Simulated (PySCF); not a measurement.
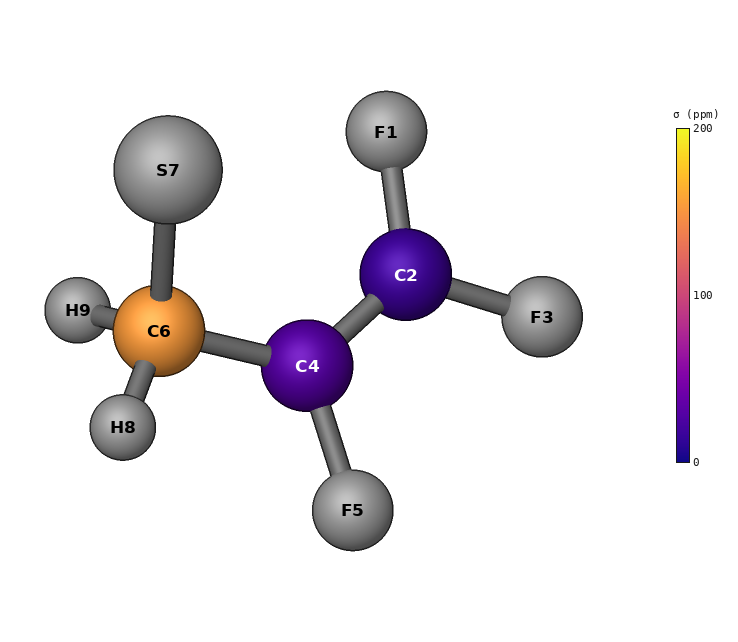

Atoms are coloured by their isotropic NMR shieldings (C only, the others grey). State: charge −1, singlet. Geometry: an image of a reaction path computed with GFN2-xTB, not a minimum. Method: GIAO PBE0/pcSseg-1 NMR shielding, non-relativistic, gas phase (PySCF 2.14.0).

Give the isotropic NMR shieldings of the C atoms atom by atom.

```json
{"atom": "C2", "σ (ppm)": "18.8"}
{"atom": "C4", "σ (ppm)": "30.4"}
{"atom": "C6", "σ (ppm)": "153.5"}
```

The PBE0/pcSseg-1 NMR shielding run behind this (9 atoms in its input) took 8.9 s (wall time) on one thread of Arm Neoverse V1, with a peak memory of 0.71 GiB. The host was shared, so the time is rough.
